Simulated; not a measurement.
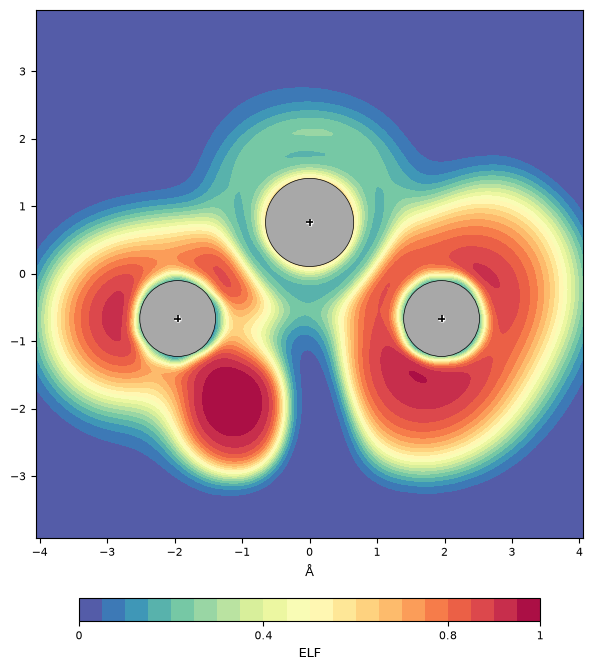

The electron localisation function on a plane through atoms (crosses mark nuclei in the plane; grey discs cover the cores).

Level of theory: isolated molecule in a Gaussian basis; Kohn-Sham density functional theory, functional PBE0.

Candidates:
A. H₄S₃Sn
B. Cl₃HfI
C. CH₅O₃Y

**Which system is this?**

Candidate A: H₄S₃Sn on the plane of atoms S1, Sn4 and S3, which holds S and Sn. Sn–S (2.42 Å): the ELF peaks at about 0.85 in the valence shell of S, 0.9 Å from its nucleus, and drops to about 0.20 between the two atoms.

Cost: 3 timed runs behind this (inputs of 5 to 10 atoms) took 8.7 to 13 s of wall time each, on 2 threads of Arm Neoverse V2. The hosts were shared with other jobs. The program was a development build.
